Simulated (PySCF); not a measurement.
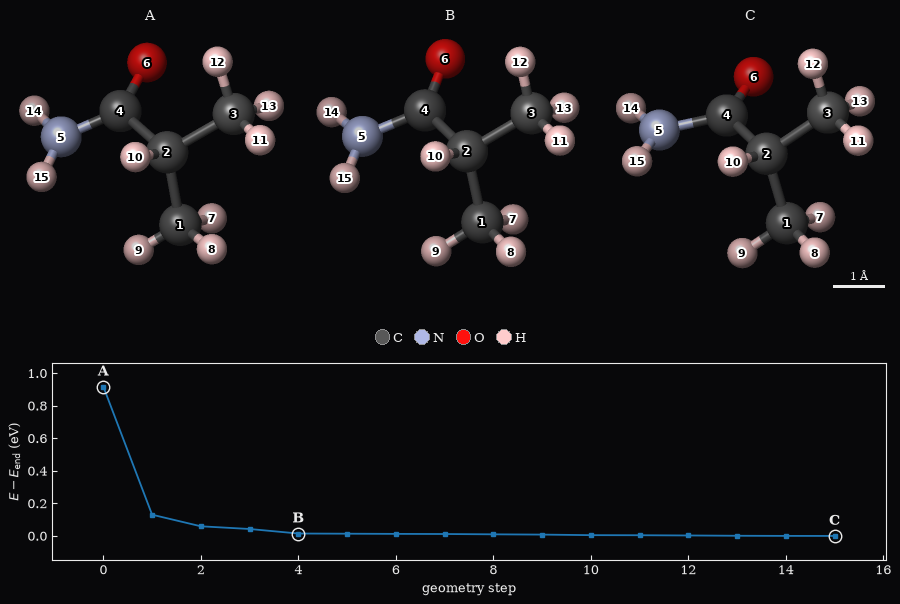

Frames of a relaxation of C4H9NO, marked on the history of the run. Style: ball-and-stick. Shown at a tilt.

The start comes from MMFF94s. Its atoms were then displaced at random by about 0.03 Å.

The calculation used PBE0-D3(BJ)/def2-SVP geometry optimisation, gas phase in PySCF 2.14.0, density-fitted response routines. 

What happens along the run?

Answer. H15 moves most after the best rigid fit: 0.41 Å. By element the largest moves are H 0.41 Å, O 0.38 Å, C 0.17 Å, N 0.15 Å. Among the contacts that change: C1–H9 0.989 → 1.101 Å, C4–N5 1.287 → 1.360 Å, C2–C4 1.596 → 1.527 Å, C3–H11 1.035 → 1.100 Å. Bond angles that change, for instance: H8–C1–H9 115.2° → 108.1°, C4–N5–H14 111.6° → 118.5°, C2–C1–H8 103.9° → 110.7°. After 15 geometry steps the energy has fallen by 0.918 eV. The run took 84 s on 1 thread of Arm Neoverse V2 (shared host). From step 0 to 4: O6 moves most (0.14 Å), energy −0.903 eV. From step 4 to 15: O6 moves most (0.52 Å), energy −0.015 eV.
